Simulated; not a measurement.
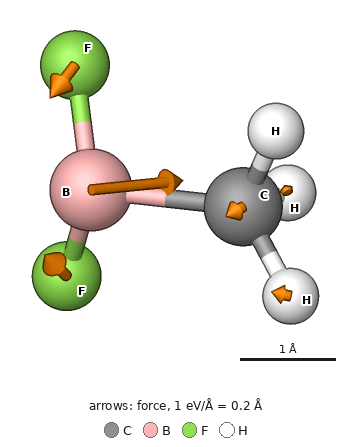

Starting geometry of CH3BF2 with the computed forces as orange arrows. A ball-and-stick model, seen at a tilt.

It is one of the separated products of a reaction.

Computed with RKS PBE0-D4/def2-TZVP. Set-up: force threshold 0.005 eV/Å; at most 200 steps.

Is this structure relaxed? If not, where do the atoms go?

It isn't relaxed: the largest force vector, on the B atom, is 6.29 eV/Å. The final displacements follow the starting forces only in part (cosine between the two patterns 0.64). The largest move after the best rigid fit is that of an H atom, 0.36 Å. Largest moves by element: H 0.36 Å, B 0.35 Å, F 0.26 Å, C 0.15 Å. Among the contacts that change: B–C 1.695 → 1.555 Å, B–F 1.384 → 1.323 Å, C–H 1.110 → 1.091 Å. Bond angles that change, for instance: B–C–H 126.9° → 112.0°, C–B–F 107.3° → 122.2°, C–B–F 109.5° → 122.0°. Over 7 geometry steps the energy falls by 153.8 kJ/mol. The largest force component goes from 4.8 to 0.0019 eV/Å. The run took roughly 30 core-seconds on a shared host.

Hardware: 4 threads of AMD EPYC 7R13. The machine was shared, and the program was a development build.
